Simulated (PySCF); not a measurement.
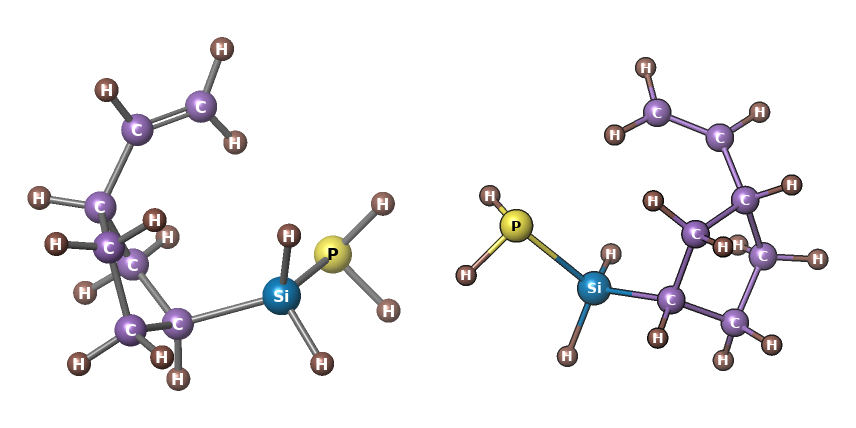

Both panels show the same species.

The computed structure is the end point of a GFN2-xTB optimisation. No frequency run is at hand to confirm it as a minimum.

What does the picture show?

The molecule is C₇H₁₅PSi. SMILES: `C=C[C@@H]1CC[C@H]([SiH2]P)C1`. Independent rings (smallest set): 1 of 5 members. Among its groups: alkene, Si–H bond. The point group is C1. Coordination: 2 C trigonal planar; 5 C tetrahedral; 1 Si tetrahedral; 1 P trigonal pyramidal.

The parts below concern this one geometry. Atoms keep their numbers from picture to picture.

## Geometry

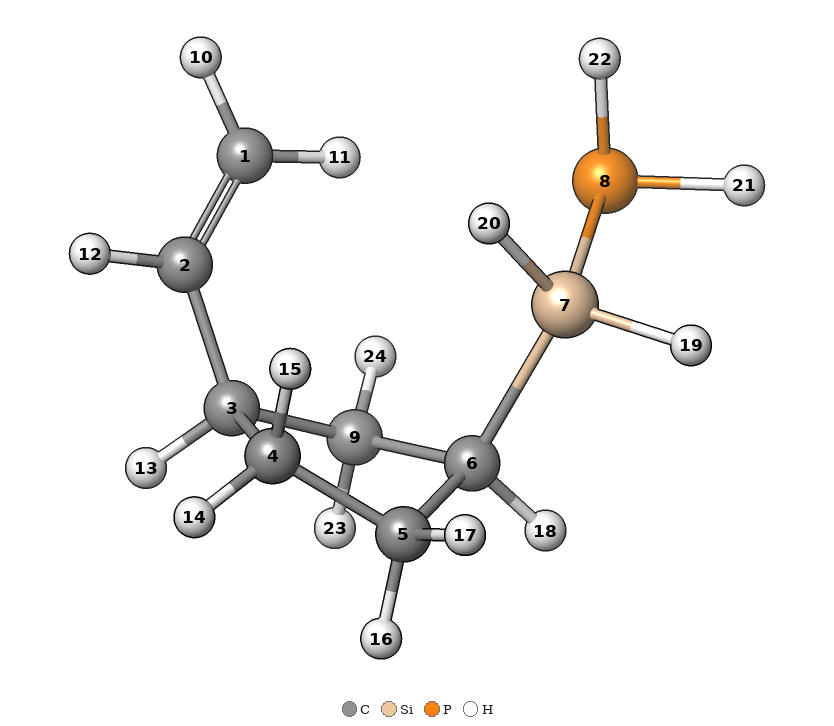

The atoms are numbered. No frequency run is at hand to confirm it as a minimum.

Give these bond angles: C1–C2–H12, C2–C1–H10, C2–C1–H11, C2–C3–C9, C2–C3–H13, C3–C2–H12, C3–C4–H15, C4–C3–H13, C4–C5–C6, C4–C5–H16, C5–C6–Si7, C6–Si7–H19.

| angle | degrees |
| --- | --- |
| C1–C2–H12 | 118.7 |
| C2–C1–H10 | 121.1 |
| C2–C1–H11 | 123.5 |
| C2–C3–C9 | 116.9 |
| C2–C3–H13 | 106.7 |
| C3–C2–H12 | 112.8 |
| C3–C4–H15 | 109.6 |
| C4–C3–H13 | 109.1 |
| C4–C5–C6 | 103.8 |
| C4–C5–H16 | 109.9 |
| C5–C6–Si7 | 112.0 |
| C6–Si7–H19 | 108.3 |

## Electronic properties

No frequency run is at hand to confirm it as a minimum. Properties computed with PBE0/pcSseg-1, gas phase (PySCF 2.14.0).

What does the calculation give?

- dipole moment: 1.29 D
- HOMO energy (Kohn–Sham orbital): −7.34 eV
- LUMO energy (Kohn–Sham orbital): 0.21 eV
- HOMO–LUMO gap: 7.54 eV

## NMR shielding

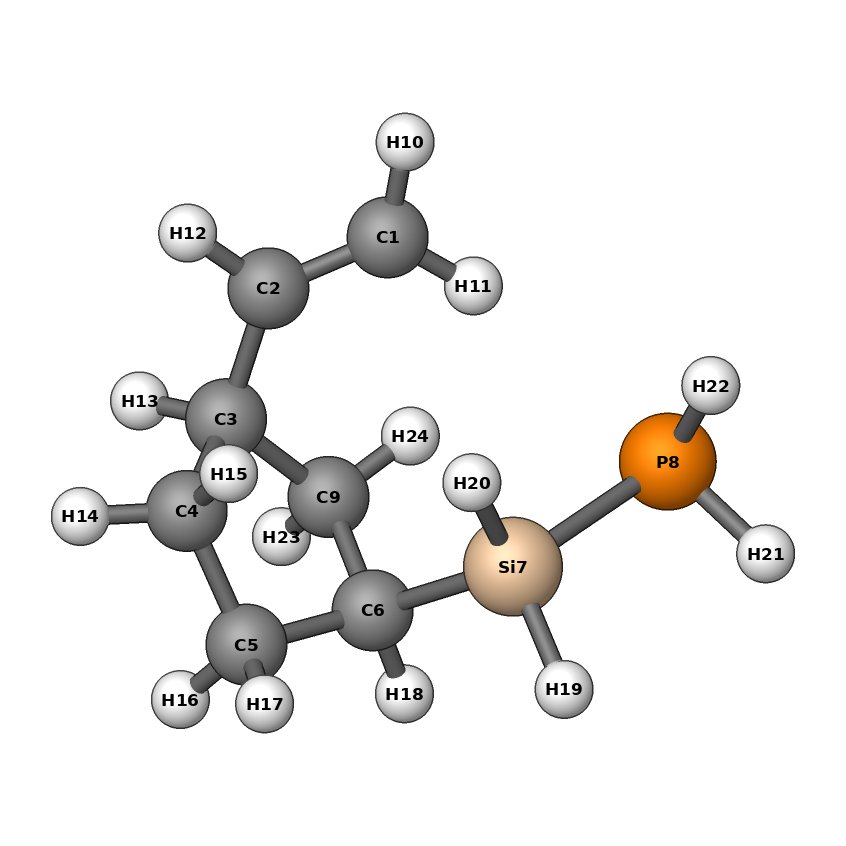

No frequency run is at hand to confirm it as a minimum. Level of theory: GIAO PBE0/pcSseg-1 NMR shielding, non-relativistic, gas phase (PySCF 2.14.0). Principal shieldings σ11 ≤ σ22 ≤ σ33, span Ω = σ33 − σ11, skew κ = 3(σiso − σ22)/Ω.

Give the shielding tensors of the Si atoms.

```
atom    σ11    σ22    σ33   σiso      Ω     κ
 Si7  338.5  391.8  459.7  396.6  121.2  0.12
```

Shieldings and span in ppm.

## Charges

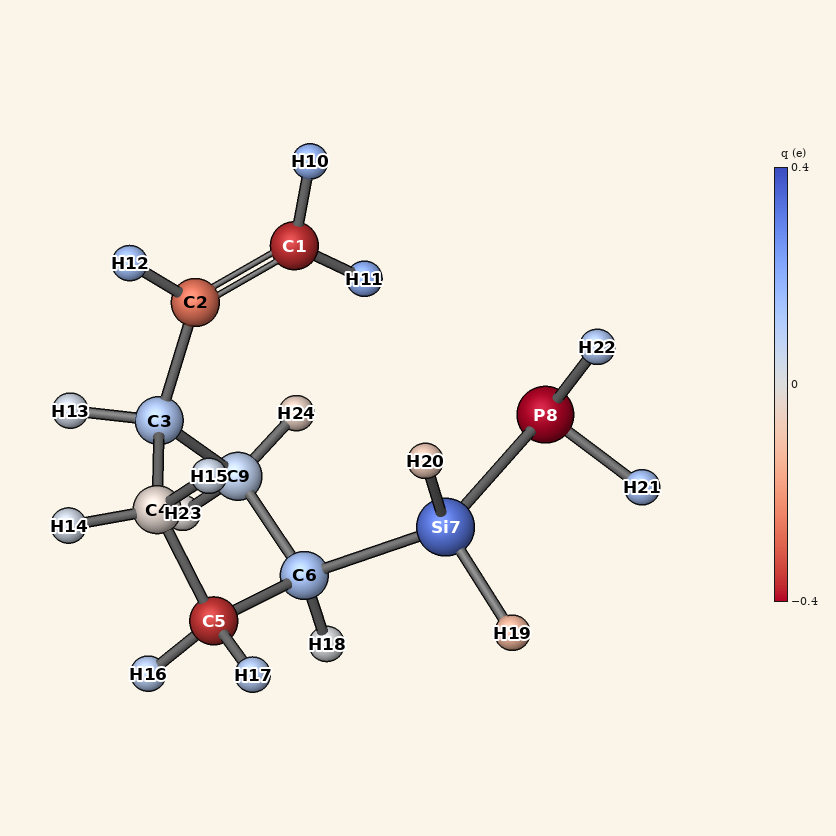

Atoms are coloured by their ESP-fitted charges. No frequency run is at hand to confirm it as a minimum. Method: PBE0/pcSseg-1, gas phase (PySCF 2.14.0).

Give the ESP-fitted charges atom by atom.

| atom | value (e) |
| --- | --- |
| C1 | −0.36 |
| C2 | −0.27 |
| C3 | 0.11 |
| C4 | −0.03 |
| C5 | −0.36 |
| C6 | 0.13 |
| Si7 | 0.31 |
| P8 | −0.40 |
| C9 | 0.07 |
| H10 | 0.16 |
| H11 | 0.18 |
| H12 | 0.14 |
| H13 | 0.03 |
| H14 | 0.03 |
| H15 | 0.04 |
| H16 | 0.09 |
| H17 | 0.10 |
| H18 | 0.01 |
| H19 | −0.12 |
| H20 | −0.07 |
| H21 | 0.13 |
| H22 | 0.11 |
| H23 | −0.01 |
| H24 | −0.05 |

## Ring current

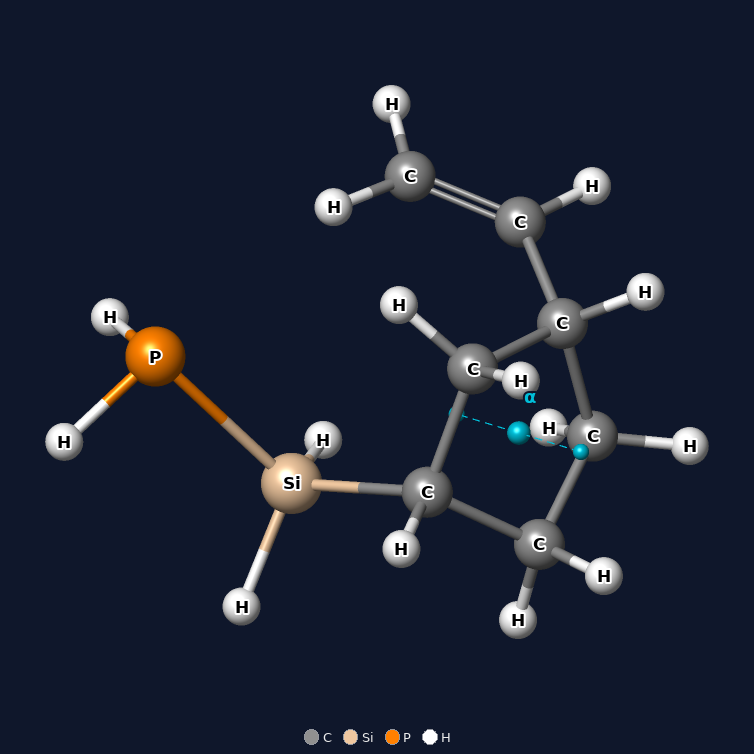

The small points mark where nucleus-independent chemical shifts (NICS) were computed: at the centre of each lettered ring and 1 Å above and below it. No frequency run is at hand to confirm it as a minimum. Properties computed with GIAO PBE0/pcSseg-1 NMR shielding, non-relativistic, gas phase (PySCF 2.14.0).

Give NICS(0), NICS(1) and the out-of-plane component NICS(1)zz for each ring (means of the two sides).

| ring | members | NICS(0) | NICS(1) | NICS(1)zz |
| --- | --- | --- | --- | --- |
| α | C5 | −5.8 | −4.0 | −4.6 |

Values in ppm.

> What do the values say about the ring currents?

Ring α: weak, as in a non-aromatic ring. NICS is one index among several.

The geometry is semi-empirical. Around P, Si such bond lengths and angles can be off by a tenth of an ångström or more and by several degrees, and values that hang on the shape move with them.

The PBE0/pcSseg-1 NMR shielding run behind this (24 atoms in its input) needed 55 s (wall time) on one thread of Arm Neoverse V2, with a peak memory of 1.2 GiB. The host was shared with other jobs, which can slow a run.
